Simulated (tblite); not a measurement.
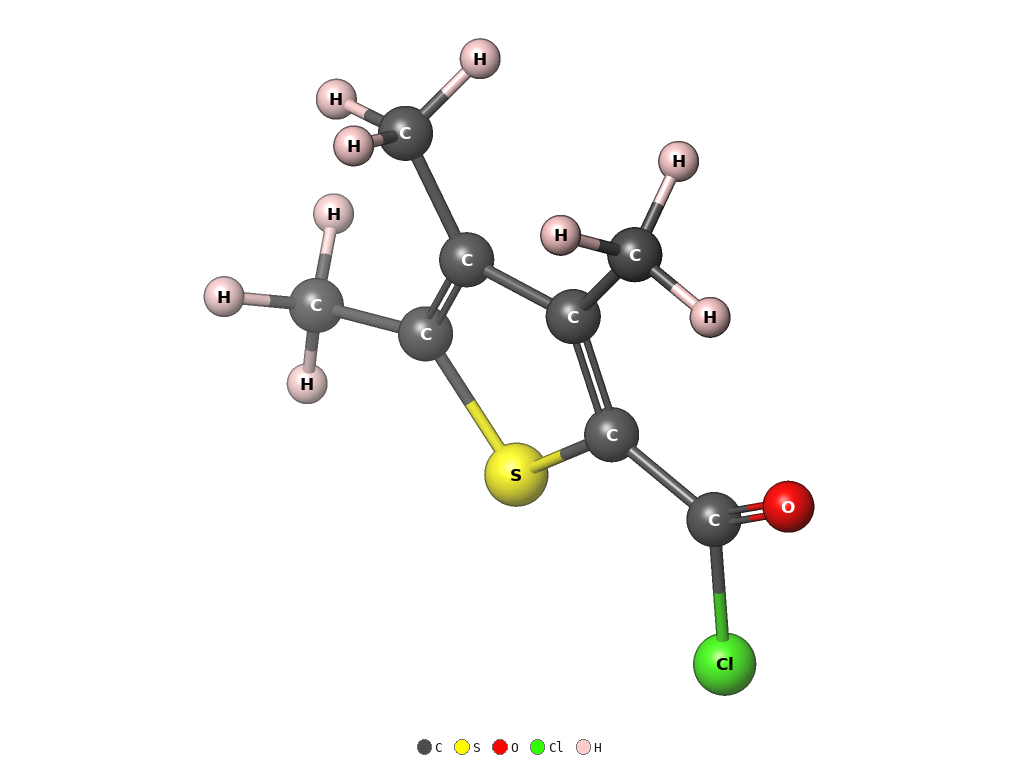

Orthographic view. Depth is shown by fading: the farther an atom, the more it takes the colour of the background. Computed geometry: GFN2-xTB optimisation. A GFN2-xTB frequency run at this geometry shows a minimum.

> Write the InChI string.

InChI=1S/C8H9ClOS/c1-4-5(2)7(8(9)10)11-6(4)3/h1-3H3
